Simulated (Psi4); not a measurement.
Excited-state calculation, with input and output: GaH₃

The run: excited-state calculation of GaH₃, SMILES [H][Ga]([H])[H]. Method and program: TDDFT (BHandH)/jun-cc-pVTZ, RKS (Psi4 1.11).

The geometry comes from this level: GFN2-xTB.

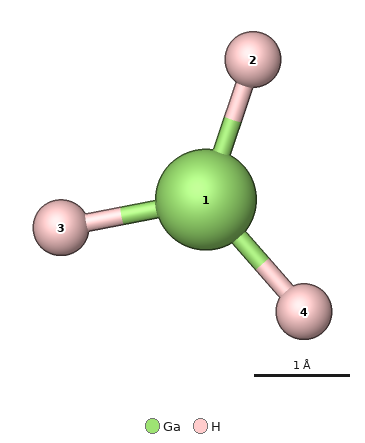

*The structure as given in the input (ball-and-stick view, seen at a tilt; atoms are numbered from 1 in the order of the input). Sticks mark near contacts.*

Bond lengths as drawn: Ga–H 1.57 Å.

## Input (calc.py)
```python
import psi4

psi4.set_memory(1600000000)
psi4.set_num_threads(1)
psi4.set_output_file('psi4.out', False)

geom = psi4.geometry("""
0 1
Ga    -0.000160     0.000060     0.001280
H      1.566090    -0.029140     0.013370
H     -0.757820     1.371010    -0.018620
H     -0.808110    -1.341930     0.003970
symmetry c1
""")

psi4.set_options(dict(basis='jun-cc-pVTZ', reference='rks', tdscf_states=3, tdscf_tda=False, df_scf_guess=False, soscf=True))

e = psi4.energy('td-bhandh')
print(f'td-bhandh energy: {e:.10f} Eh')
```

Machine: 1 thread of Intel Xeon (Granite Rapids), 16 GiB of memory available, shared host.

Launch command:
```bash
python calc.py
```

## Output
```
Psi4 1.11 release

   => Loading Basis Set <=

    Name: JUN-CC-PVTZ
    Role: ORBITAL
    Keyword: BASIS

         ---------------------------------------------------------
                                   SCF
                              RKS Reference
                        1 Threads,   1525 MiB Core
         ---------------------------------------------------------

  ==> Geometry <==

    Molecular point group: c1
    Full point group: C1

    Geometry (in Angstrom), charge = 0, multiplicity = 1:

       Center              X                  Y                   Z               Mass
    ------------   -----------------  -----------------  -----------------  -----------------
         GA          -0.000008964789     0.000003361796     0.000071718310    68.925573500000
         H            1.566241035211    -0.029196638204     0.012161718310     1.007825032230
         H           -0.757668964789     1.370953361796    -0.019828281690     1.007825032230
         H           -0.807958964789    -1.341986638204     0.002761718310     1.007825032230

  Running in c1 symmetry.

  Rotational constants: A =      4.54517  B =      4.54320  C =      2.27210 [cm^-1]
  Rotational constants: A = 136260.87108  B = 136201.63880  C =  68115.77959 [MHz]
  Nuclear repulsion =   32.001201395424033

  Charge       = 0
  Multiplicity = 1
  Electrons    = 34
  Nalpha       = 17
  Nbeta        = 17

  ==> Algorithm <==

  SCF Algorithm Type is DF.
  DIIS enabled.
  MOM disabled.
  Fractional occupation disabled.
  Guess Type is SAD.
  Energy threshold   = 1.00e-06
  Density threshold  = 1.00e-06
  Integral threshold = 1.00e-12

  ==> Primary Basis <==

  Basis Set: JUN-CC-PVTZ
    Blend: JUN-CC-PVTZ
    Number of shells: 36
    Number of basis functions: 94
    Number of Cartesian functions: 104
    Spherical Harmonics?: true
    Max angular momentum: 3

  ==> DFT Potential <==

   => LibXC <=

    Version 7.1.2

   => Composite Functional: BHANDH <=

    BHandH Hyb-GGA Exchange-Correlation Functional

    Defined through Gaussian implementation.

    Deriv               =              1
    GGA                 =           TRUE
    Meta                =          FALSE

    Exchange Hybrid     =           TRUE
    MP2 Hybrid          =          FALSE

   => Exchange Functionals <=

    0.5000   Slater exchange

   => Exact (HF) Exchange <=

    0.5000               HF

   => Correlation Functionals <=

    1.0000   Lee, Yang & Parr

   => LibXC Density Thresholds  <==

    XC_HYB_GGA_XC_BHANDH:  1.00E-15

   => Molecular Quadrature <=

    Radial Scheme          =       TREUTLER
    Pruning Scheme         =           NONE
    Nuclear Scheme         =       TREUTLER

    Blocking Scheme        =         OCTREE
    BS radius alpha        =              1
    Pruning alpha          =              1
    Radial Points          =             75
    Spherical Points       =            302
    Total Points           =          89048
    Total Blocks           =            725
    Max Points             =            256
    Max Functions          =             94
    Weights Tolerance      =       1.00E-15

   => Loading Basis Set <=

    Name: (JUN-CC-PVTZ AUX)
    Role: JKFIT
    Keyword: DF_BASIS_SCF

  ==> Integral Setup <==

  DFHelper Memory: AOs need 0.024 GiB; user supplied 0.897 GiB.
  SCF_SUBTYPE=INCORE selected. In-core MEM_DF algorithm will be used.
  Using in-core AOs.

  ==> MemDFJK: Density-Fitted J/K Matrices <==

    J tasked:                   Yes
    K tasked:                   Yes
    wK tasked:                   No
    Memory [MiB]:               918
    Algorithm:                 Core
    Schwarz Cutoff:           1E-12
    Mask sparsity (%):       0.0000
    Fitting Condition:        1E-10

   => Auxiliary Basis Set <=

  Basis Set: (JUN-CC-PVTZ AUX)
    Blend: JUN-CC-PVTZ-JKFIT
    Number of shells: 87
    Number of basis functions: 329
    Number of Cartesian functions: 419
    Spherical Harmonics?: true
    Max angular momentum: 4

  Cached 100.0% of DFT collocation blocks in 0.221 [GiB].

  Minimum eigenvalue in the overlap matrix is 2.7583944834E-03.
  Reciprocal condition number of the overlap matrix is 5.6176856346E-04.
    Using symmetric orthogonalization.

  ==> Pre-Iterations <==

  SCF Guess: Superposition of Atomic Densities via on-the-fly atomic UHF (no occupation information).

   -------------------------
    Irrep   Nso     Nmo
   -------------------------
     A         94      94
   -------------------------
    Total      94      94
   -------------------------

  ==> Iterations <==

                           Total Energy        Delta E     RMS |[F,P]|

   @DF-RKS iter SAD: -1920.60438513726172   -1.92060e+03   0.00000e+00
   @DF-RKS iter   1: -1923.03747011877476   -2.43308e+00   2.21244e-02 ADIIS/DIIS
   @DF-RKS iter   2: -1914.18998862449439    8.84748e+00   7.83922e-02 ADIIS/DIIS
   @DF-RKS iter   3: -1924.18034452963343   -9.99036e+00   1.05562e-02 ADIIS/DIIS
   @DF-RKS iter   4: -1924.38638687601565   -2.06042e-01   5.64675e-04 ADIIS/DIIS
   @DF-RKS iter   5: -1924.38718066078991   -7.93785e-04   1.17732e-04 SOKS, nmicro=4
   @DF-RKS iter   6: -1924.38722797348692   -4.73127e-05   4.81546e-07 SOKS, nmicro=5
   @DF-RKS iter   7: -1924.38722797486025   -1.37334e-09   5.30806e-10 SOKS, nmicro=conv
  Energy and wave function converged.

  ==> Post-Iterations <==

   Electrons on quadrature grid:
      Ntotal   =   33.9999997033 ; deviation = -2.967e-07

    Orbital Energies [Eh]
    ---------------------

    Doubly Occupied:

       1A   -374.511968     2A    -46.721819     3A    -41.335855
       4A    -41.331850     5A    -41.331849     6A     -5.826125
       7A     -4.049773     8A     -4.038986     9A     -4.038985
      10A     -0.981982    11A     -0.976463    12A     -0.976462
      13A     -0.970259    14A     -0.970256    15A     -0.516337
      16A     -0.351511    17A     -0.351460

    Virtual:

      18A     -0.042553    19A      0.013761    20A      0.037630
      21A      0.037632    22A      0.051738    23A      0.062496
      24A      0.072420    25A      0.072435    26A      0.087086
      27A      0.087089    28A      0.150894    29A      0.167870
      30A      0.167902    31A      0.169429    32A      0.271211
      33A      0.271212    34A      0.294733    35A      0.300963
      36A      0.300972    37A      0.335878    38A      0.386302
      39A      0.386325    40A      0.516936    41A      0.612887
      42A      0.612896    43A      0.677232    44A      0.770419
      45A      0.789768    46A      0.789840    47A      0.988351
      48A      0.988404    49A      1.024903    50A      1.047415
      51A      1.047442    52A      1.049087    53A      1.049093
      54A      1.124334    55A      1.143112    56A      1.143264
      57A      1.195814    58A      1.267031    59A      1.267123
      60A      1.413392    61A      1.506310    62A      1.762077
      63A      1.762190    64A      2.048399    65A      2.048559
      66A      2.073606    67A      2.086713    68A      2.880770
      69A      2.945656    70A      2.945827    71A      3.284543
      72A      3.369312    73A      3.369396    74A      3.412819
      75A      3.412903    76A      3.468082    77A      3.514946
      78A      3.559950    79A      3.560163    80A      3.671813
      81A      3.671846    82A      3.744755    83A      3.938227
      84A      3.963867    85A      3.963992    86A      3.994837
      87A      4.068390    88A      4.068419    89A      4.122932
      90A      4.123146    91A      4.466479    92A      4.472122
      93A      4.745654    94A      4.745828

    Final Occupation by Irrep:
              A
    DOCC [    17 ]
    NA   [    17 ]
    NB   [    17 ]

  @DF-RKS Final Energy: -1924.38722797486025

   => Energetics <=

    Nuclear Repulsion Energy =             32.0012013954240331
    One-Electron Energy =               -2749.4833710796488049
    Two-Electron Energy =                 829.7291179171305657
    DFT Exchange-Correlation Energy =     -36.6341762077662310
    Empirical Dispersion Energy =           0.0000000000000000
    VV10 Nonlocal Energy =                  0.0000000000000000
    Total Energy =                      -1924.3872279748600249

Computation Completed

Properties will be evaluated at   0.000000,   0.000000,   0.000000 [a0]

Properties computed using the SCF density matrix

 Multipole Moments:

 ------------------------------------------------------------------------------------
     Multipole            Electronic (a.u.)      Nuclear  (a.u.)        Total (a.u.)
 ------------------------------------------------------------------------------------

 L = 1.  Multiply by 2.5417464519 to convert [e a0] to [Debye]
 Dipole X            :         -0.0010043            0.0006334           -0.0003709
 Dipole Y            :          0.0003518           -0.0002375            0.0001143
 Dipole Z            :          0.0074000           -0.0050674            0.0023326
 Magnitude           :                                                    0.0023646

 ------------------------------------------------------------------------------------

	total time  =          5 seconds =       0.08 minutes

******************************************************************************************
**********                               WARNING                                **********
**********       The names of excited state variables changed between 1.5       **********
**********     and 1.6. For a quick solution, remove the symmetry specifier     **********
**********   from the variable name. For full details, see 'Notes on Psivars'   **********
**********                        in the documentation.                         **********
******************************************************************************************

         ---------------------------------------------------------
                         TDSCF excitation energies
         ---------------------------------------------------------

  ==> Options <==

     Residual threshold  : 1.0000e-04
     Initial guess       : denominators
     Reference           : RHF
     Solver type         : RPA (Hamiltonian)

  ==> Requested Excitations <==

      3 singlet states with A symmetry

  ==> Seeking the lowest 3 singlet states with A symmetry

                        Generalized Hamiltonian Solver

  ==> Options <==

    Max number of iterations        = 60
    Eigenvector tolerance           = 1.0000e-04
    Max number of expansion vectors = 600

  => Iterations <=
                              Max[D[value]]     Max[|R|]   # vectors
  HamiltonianSolver iter   1:   2.96197e-01  8.19362e-02     12
  HamiltonianSolver iter   2:   3.75036e-03  2.41459e-02     18
  HamiltonianSolver iter   3:   9.00098e-05  7.74977e-03     24
  HamiltonianSolver iter   4:   8.44467e-06  3.30671e-03     30
  HamiltonianSolver iter   5:   1.26424e-06  1.08665e-03     36
  HamiltonianSolver iter   6:   7.90188e-08  3.01505e-04     38
  HamiltonianSolver iter   7:   6.85307e-09  6.85009e-05     40      Converged

******************************************************************************************
**********                               WARNING                                **********
**********  Length-gauge rotatory strengths are **NOT** gauge-origin invariant  **********
******************************************************************************************

                                    Excitation Energy         Total Energy        Oscillator Strength             Rotatory Strength
     #   Sym: GS->ES (Trans)        au              eV              au          au (length)    au (velocity)    au (length)    au (velocity)
    ---- -------------------- --------------- --------------- --------------- --------------- --------------- --------------- ---------------
     1        A->A (1 A)       0.19426         5.28599        -1924.19297      0.0000          0.0000          0.0000         -0.0000
     2        A->A (1 A)       0.19431         5.28734        -1924.19292      0.0000          0.0000         -0.0000          0.0000
     3        A->A (1 A)       0.29235         7.95518        -1924.09488      0.1751          0.1785          0.0000          0.0000

Contributing excitations and de-excitations
Only contributions with abs(coeff) > 1.00e-01 will be printed:

Excited State    1 (1 A):   0.19426 au   234.55 nm f = 0.0000
  Sums of squares: Xssq =  1.001198e+00; Yssq =  1.197873e-03; Xssq - Yssq =  1.000000e+00
     17a  ->  18a     0.988513 (97.716%)
     17a  ->  22a     0.137641 ( 1.894%)

Excited State    2 (1 A):   0.19431 au   234.49 nm f = 0.0000
  Sums of squares: Xssq =  1.001198e+00; Yssq =  1.197750e-03; Xssq - Yssq =  1.000000e+00
     16a  ->  18a     0.988513 (97.716%)
     16a  ->  22a     0.137642 ( 1.895%)

Excited State    3 (1 A):   0.29235 au   155.85 nm f = 0.1751
  Sums of squares: Xssq =  1.000474e+00; Yssq =  4.742074e-04; Xssq - Yssq =  1.000000e+00
     16a  ->  20a    -0.100381 ( 1.008%)
     16a  ->  21a    -0.135661 ( 1.840%)
     17a  ->  19a     0.945101 (89.322%)
     17a  ->  20a     0.135940 ( 1.848%)
     17a  ->  21a    -0.100700 ( 1.014%)
     17a  ->  23a    -0.158098 ( 2.500%)
     17a  ->  31a    -0.104443 ( 1.091%)

******************************************************************************************
**********                               WARNING                                **********
**********       The names of excited state variables changed between 1.5       **********
**********     and 1.6. For a quick solution, remove the symmetry specifier     **********
**********   from the variable name. For full details, see 'Notes on Psivars'   **********
**********                        in the documentation.                         **********
******************************************************************************************
```

## Standard output
```
td-bhandh energy: -1924.3872279749 Eh
```

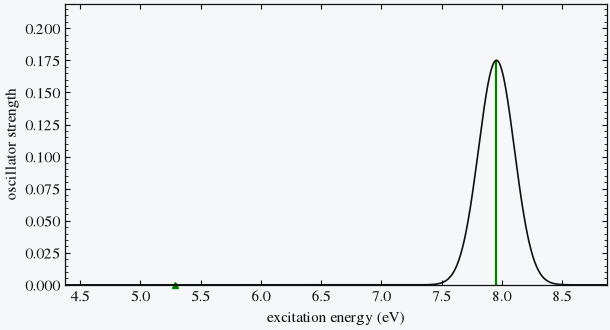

*Computed excitations as sticks (degenerate states added up, dark ones marked on the axis), with a Gaussian envelope of 0.35 eV full width at half maximum, scaled to the tallest.*

Of the 3 states the lowest lies at 5.29 eV (f = 0.000); the strongest line is at 7.96 eV, or 156 nm (f = 0.175).

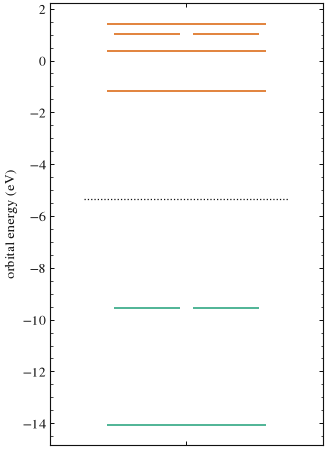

*Orbital energies near the frontier; the dotted line parts filled from empty levels, and levels within 0.02 eV of each other stand side by side.*

Highest filled −9.56 eV, lowest empty −1.16 eV, 8.40 eV apart.

## Key numbers

```json
{"quantity": "outcome", "value": "converged"}
{"quantity": "total energy", "value": "−1924.387228 hartree"}
{"quantity": "basis functions", "value": "94"}
{"quantity": "HOMO", "value": "−9.56 eV"}
{"quantity": "LUMO", "value": "−1.16 eV"}
{"quantity": "dipole moment", "value": "0.01 D"}
{"quantity": "lowest excitation", "value": "5.29 eV"}
{"quantity": "wall time", "value": "12 s"}
{"quantity": "peak memory", "value": "0.84 GiB"}
```

## Remarks

Settings chosen away from the usual ones: df_scf_guess set to false; soscf set to true.
